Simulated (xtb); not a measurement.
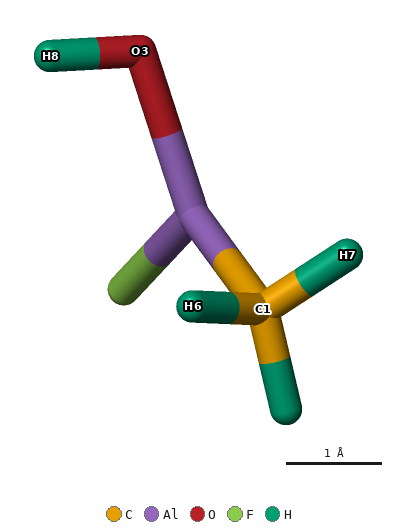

*The input geometry (stick view, seen at a tilt; atoms are numbered from 1 in the order of the input). Sticks mark near contacts.*

# Run report: CH$_{4}$AlFO, geometry relaxation (part 1 of 4)

System: CH$_{4}$AlFO, SMILES [CH3][Al]([OH])[F].
Method: GFN-FF, ALPB solvent ethylacetate (xtb 6.7.1).

### Input file
```python
import subprocess
from rdkit import Chem
from rdkit.Chem import AllChem

molecule = Chem.AddHs(Chem.MolFromSmiles("[CH3][Al]([OH])[F]"))
AllChem.EmbedMolecule(molecule, randomSeed=395)
Chem.MolToXYZFile(molecule, "embedded.xyz")
run = subprocess.run(["xtb", "embedded.xyz", "--gfnff", "--input", "xtb.inp", "-v", "--alpb", "ethylacetate", "--opt", "-P", "1"], capture_output=True, text=True)
print(run.stdout)
```

### File xtb.inp
```
$opt
   exact rf
$end
```

### File embedded.xyz
```
8

C     -1.239481    0.068779   -0.006350
Al     0.625527   -0.612310   -0.055292
O      1.850695    0.317181    0.963909
F      1.309723   -1.559851   -1.413063
H     -1.924597   -0.453853   -0.686103
H     -1.240107    1.158609   -0.261274
H     -1.577421    0.014876    1.059492
H      2.195662    1.066569    0.398681
```

Machine: 1 thread of Intel Xeon @ 2.50GHz (Skylake/Cascade Lake), 176 GiB of memory available, shared host.

Command:
```bash
python job.py
```

### Log
```
* xtb version 6.7.1
$$$$$$$$$$$$$$$$$$$$$$$$$$$$$$$$$$$$$$$$$$$$$$$$$$$$$$$$$$$$$$$$$$$$$$$$
 CONSTRAINTS & SCANS: DEBUG SECTION
$$$$$$$$$$$$$$$$$$$$$$$$$$$$$$$$$$$$$$$$$$$$$$$$$$$$$$$$$$$$$$$$$$$$$$$$
   ID    Z sym.   atoms
    1    6 C      1
    2   13 Al     2
    3    8 O      3
    4    9 F      4
    5    1 H      5-8
$$$$$$$$$$$$$$$$$$$$$$$$$$$$$$$$$$$$$$$$$$$$$$$$$$$$$$$$$$$$$$$$$$$$$$$$

           -------------------------------------------------
          |                Calculation Setup                |
           -------------------------------------------------

          program call               : xtb embedded.xyz --gfnff --input xtb.inp -v --alpb ethylacetate --opt -P 1
          coordinate file            : embedded.xyz
          xtbhome directory          : .
          path for xtb               : [file]
          xcontrol input file        : xtb.inp
          omp threads                :                     1

          entering GFN-FF setup routine... 8

          ==================== Thresholds ====================
          CN  :   150.00000
          rep :   500.00000
          disp:  2500.00000
          HB1 :   250.00000
          HB2 :   450.00000

          Pauling EN used:
          Z : 1  EN :  2.20
          Z : 6  EN :  2.55
          Z : 8  EN :  3.44
          Z : 9  EN :  3.98
          Z :13  EN :  1.61
          electric field strengths (au): 0.000

           -------------------------------------------------
          |           Force Field Initialization            |
           -------------------------------------------------

          distances ...
          ----------------------------------------
          generating topology and atomic info file ...
          pair mat ...
          computing topology distances matrix with Floyd-Warshall algo ...
          making topology EEQ charges ...
          #fragments for EEQ constrain: 1
          ----------------------------------------
          generating topology and atomic info file ...
          pair mat ...
          computing topology distances matrix with Floyd-Warshall algo ...
          making topology EEQ charges ...
          #fragments for EEQ constrain: 1
          rings ...
          # BATM   22
          # H in HB   4
          iterative Hueckel run to get P ...

  atom   neighbors  erfCN metchar sp-hybrid imet pi  qest     coordinates
    1  C       4    3.47   0.00         3    0    0  -0.082   -2.342280    0.129973   -0.012000
    2  Al      3    2.78   0.07         2    1    0   0.320    1.182075   -1.157098   -0.104487
    3  O       2    1.90   0.00         3    0    0  -0.423    3.497307    0.599385    1.821524
    4  F       1    0.97   0.00         0    0    0  -0.290    2.475018   -2.947691   -2.670302
    5  H       1    0.97   0.01         0    0    0   0.074   -3.636961   -0.857658   -1.296547
    6  H       1    0.97   0.01         0    0    0   0.074   -2.343463    2.189454   -0.493736
    7  H       1    0.97   0.01         0    0    0   0.074   -2.980894    0.028112    2.002150
    8  H       1    0.98   0.01         0    0    0   0.253    4.149200    2.015523    0.753398

molecular fragment  # atoms  topo charge
       1             8            -0.000

          #atoms :   8
          #bonds :   7

 bond atoms        type  in ring    R      R0    piBO    fqq  kbond(tot)  alp
C  Al     1    2      5    0     1.986   1.879   0.000   1.850  -0.103   0.497
C  H      1    5      1    0     1.098   0.975   0.000   1.047  -0.169   0.482
C  H      1    6      1    0     1.119   0.975   0.000   1.047  -0.169   0.482
C  H      1    7      1    0     1.119   0.975   0.000   1.047  -0.169   0.482
Al O      2    3      5    0     1.845   1.684   0.000   1.850  -0.091   0.579
Al F      2    4      5    0     1.791   1.633   0.000   1.850  -0.089   0.654
O  H      3    8      1    0     1.000   0.844   0.000   1.047  -0.138   0.650
          #angl  :   10

 angle atoms        phi0    phi      FC  pi rings
    1    5    2   109.500 114.055   0.032 F   0
    1    6    2   109.500 109.198   0.032 F   0
    1    6    5   108.600 108.799   0.207 F   0
    1    7    2   109.500 106.884   0.032 F   0
    1    7    5   108.600 112.230   0.207 F   0
    1    7    6   108.600 105.282   0.207 F   0
    2    3    1   120.000 115.926   0.023 F   0
    2    4    1   120.000 123.965   0.024 F   0
    2    4    3   120.000 115.565   0.021 F   0
    3    8    2   118.500 107.120   0.028 F   0
 torsion atoms        nrot   rings    phi0    phi      FC
    1    2    5    3   1      0     180.000 175.200   0.085
    1    2    5    4   1      0     180.000  20.242   0.019
    1    2    6    3   1      0     180.000  53.254   0.085
    1    2    6    4   1      0     180.000 101.704   0.019
    1    2    7    3   1      0     180.000  60.159   0.085
    1    2    7    4   1      0     180.000 144.883   0.019
    2    3    1    8   1      0     180.000  86.810   0.126
    2    3    4    8   1      0     180.000  70.287   0.035
 out-of-plane atoms          phi0    phi      FC
          #tors  :   8
          #nmol  :   1
          #optfrag :   1

 GFN-FF setup done.

           -------------------------------------------------
          |                   G F N - F F                   |
          |          A general generic force-field          |
          |                  Version 1.0.3                  |
           -------------------------------------------------
      * Solvation model:               ALPB
        Solvent                        ethylacetate
        Parameter file                 internal GFN-FF/ALPB
        Dielectric constant                6.0200E+00
        Reference state                gsolv [1 M gas/solution]
        Free energy shift                  4.7394E-03 Eh       2.9740E+00 kcal/mol
        Temperature                        2.9815E+02 K
        Density                            8.8300E-01 kg/L
        Solvent mass                       7.2106E+01 g/mol
        Interaction kernel             P16
        Born radius scaling (c1)           1.8472E+00
        Born radii integrator          GBOBC
        Born offset                        0.0000E+00 a0       0.0000E+00 AA
        H-bond correction              true
        Ion screening                  false
        Surface tension                    1.0000E-05 Eh       1.5569E+01 dyn/cm
        Grid points                               230 per atom
          Number of HB bonds (bound hydrogen)     18
          Number of HB bonds (unbound hydrogen)   6
          Number of XB bonds                      0

 E+G (total)                   0 d,  0 h,  0 min,  0.000 sec
 distance/D3 list               ...        0 min,  0.000 sec (  0.475%)
 non bonded repulsion           ...        0 min,  0.000 sec (  4.476%)
 dCN                            ...        0 min,  0.000 sec (  2.327%)
 EEQ energy and q               ...        0 min,  0.000 sec (  5.613%)
 D3                             ...        0 min,  0.000 sec (  7.106%)
 EEQ gradient                   ...        0 min,  0.000 sec ( 10.639%)
 bonds                          ...        0 min,  0.000 sec (  4.426%)
 bend and torsion               ...        0 min,  0.000 sec (  5.747%)
 bonded ATM                     ...        0 min,  0.000 sec (  2.803%)
 HB/XB (incl list setup)        ...        0 min,  0.000 sec (  8.608%)
 GBSA                           ...        0 min,  0.000 sec ( 52.751%)

         :::::::::::::::::::::::::::::::::::::::::::::::::::::
         ::                     SUMMARY                     ::
         :::::::::::::::::::::::::::::::::::::::::::::::::::::
         :: total energy              -0.963128824864 Eh    ::
         :: total w/o Gsolv           -0.952491496988 Eh    ::
         :: total w/o Gsasa/hb        -0.955727704800 Eh    ::
         :: gradient norm              0.061665851743 Eh/a0 ::
         ::.................................................::
         :: bond energy               -0.893044488632 Eh    ::
         :: angle energy               0.000664345731 Eh    ::
         :: torsion energy             0.000428437048 Eh    ::
         :: repulsion energy           0.035548828422 Eh    ::
         :: electrostat energy        -0.093856408011 Eh    ::
         :: dispersion energy         -0.002183503177 Eh    ::
         :: HB energy                  0.000000000000 Eh    ::
         :: XB energy                  0.000000000000 Eh    ::
         :: bonded atm energy         -0.000048708368 Eh    ::
         :: external energy            0.000000000000 Eh    ::
         :: -> Gsolv                  -0.010637327876 Eh    ::
         ::    -> Gborn               -0.003236207812 Eh    ::
         ::    -> Gsasa               -0.010582112758 Eh    ::
         ::    -> Ghb                 -0.001558406569 Eh    ::
         ::    -> Gshift               0.004739399263 Eh    ::
         :: add. restraining           0.000000000000 Eh    ::
         :: total charge              -0.000000000000 e     ::
         ::.................................................::
         :: atomisation energy         0.000000000000 Eh    ::
         :::::::::::::::::::::::::::::::::::::::::::::::::::::

      -----------------------------------------------------------
     |                   =====================                   |
     |                        A N C O P T                        |
     |                   =====================                   |
     |               Approximate Normal Coordinate               |
     |                Rational Function Optimizer                |
      -----------------------------------------------------------
      -----------------------------------------------------------
     |                   =====================                   |
     |                        A N C O P T                        |
     |                   =====================                   |
     |               Approximate Normal Coordinate               |
     |                Rational Function Optimizer                |
      -----------------------------------------------------------

          ...................................................
          :                      SETUP                      :
          :.................................................:
          :   optimization level            normal          :
          :   max. optcycles                   200          :
          :   ANC micro-cycles                  20          :
          :   degrees of freedom                18          :
          :.................................................:
          :   RF solver                   davidson          :
          :   write xtbopt.log                true          :
          :   linear?                        false          :
          :   energy convergence         0.5000000E-05 Eh   :
          :   grad. convergence          0.1000000E-02 Eh/α :
          :   maxmium RF displ.          1.0000000          :
          :   Hlow (freq-cutoff)         0.1000000E-01      :
          :   Hmax (freq-cutoff)         5.0000000          :
          :   S6 in model hess.         20.0000000          :
          ...................................................

generating ANC from exact Hessian ...
Using GFN-FF Lindh-Hessian
 Shifting diagonal of input Hessian by    9.6973402510759331E-003
 Lowest  eigenvalues of input Hessian
    0.000000    0.000000    0.000000    0.000000    0.000000    0.000000
    0.010000    0.012889    0.016735    0.032278    0.061152    0.065183
    0.077340    0.143820    0.218909    0.231947    0.247983    0.345149
 Highest eigenvalues
    0.725636    0.966880    1.115953    1.155091    1.271096    1.320197

........................................................................
.............................. CYCLE    1 ..............................
........................................................................
     iter. time                 ...        0 min,  0.000 sec
 * total energy  :    -0.9631288 Eh     change        0.0000000E+00 Eh
   gradient norm :     0.0616658 Eh/α   predicted     0.0000000E+00 (   0.00%)
   displ. norm   :     0.1440078 α      lambda       -0.6209612E-02
   maximum displ.:     0.0857159 α      in ANC's #12, #5, #8, ...

........................................................................
.............................. CYCLE    2 ..............................
........................................................................
     iter. time                 ...        0 min,  0.000 sec
 * total energy  :    -0.9679747 Eh     change       -0.4845868E-02 Eh
   gradient norm :     0.0363073 Eh/α   predicted    -0.3169193E-02 ( -34.60%)
   displ. norm   :     0.2016242 α      lambda       -0.5321618E-02
   maximum displ.:     0.1112155 α      in ANC's #12, #5, #13, ...

........................................................................
.............................. CYCLE    3 ..............................
........................................................................
     iter. time                 ...        0 min,  0.000 sec
 * total energy  :    -0.9710389 Eh     change       -0.3064239E-02 Eh
   gradient norm :     0.0141589 Eh/α   predicted    -0.2768978E-02 (  -9.64%)
   displ. norm   :     0.1299255 α      lambda       -0.7799196E-03
   maximum displ.:     0.0902395 α      in ANC's #2, #3, #5, ...

........................................................................
.............................. CYCLE    4 ..............................
........................................................................
     iter. time                 ...        0 min,  0.000 sec
 * total energy  :    -0.9715873 Eh     change       -0.5483762E-03 Eh
   gradient norm :     0.0138377 Eh/α   predicted    -0.3965428E-03 ( -27.69%)
   displ. norm   :     0.1491182 α      lambda       -0.8103003E-03
   maximum displ.:     0.0991370 α      in ANC's #4, #5, #13, ...

........................................................................
.............................. CYCLE    5 ..............................
........................................................................
     iter. time                 ...        0 min,  0.000 sec
 * total energy  :    -0.9721722 Eh     change       -0.5849365E-03 Eh
   gradient norm :     0.0125572 Eh/α   predicted    -0.4141598E-03 ( -29.20%)
   displ. norm   :     0.2168483 α      lambda       -0.8217321E-03
   maximum displ.:     0.1461680 α      in ANC's #4, #5, #8, ...

........................................................................
.............................. CYCLE    6 ..............................
........................................................................
     iter. time                 ...        0 min,  0.000 sec
 * total energy  :    -0.9727974 Eh     change       -0.6251905E-03 Eh
   gradient norm :     0.0150126 Eh/α   predicted    -0.4301860E-03 ( -31.19%)
   displ. norm   :     0.2917944 α      lambda       -0.9056283E-03
   maximum displ.:     0.2024769 α      in ANC's #4, #5, #8, ...
```

The xtb run behind this (8 atoms in its input) took 0.34 s (wall time) on one thread of Intel Xeon Platinum 8259CL (Skylake/Cascade Lake). The machine was shared with other jobs.
